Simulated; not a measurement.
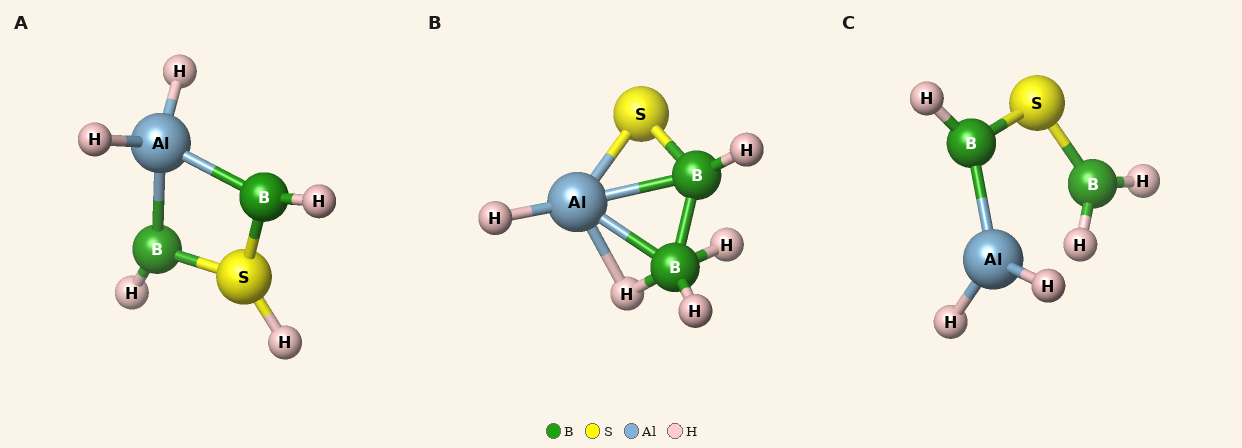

3 stationary structures of one formula. Geometries: PBE0-D4/def2-TZVP. Electronic energies: RHF-CCSD(T) (frozen core)/def2-TZVPP, without zero-point energy. No frequency run is at hand to confirm each as a minimum. Each is one conformer, not always the lowest.

**Which is lowest in energy, and by how much?**

B is lowest; C lies 35.4 kcal/mol above it, A lies 93.3 kcal/mol above it.

Run times: 3 timed runs behind this (CCSD(T)/def2-TZVPP; inputs of 9 atoms) needed 63 to 64 s of wall time each, on 2 threads of Arm Neoverse V1. The hosts were shared, and the program was a development build.
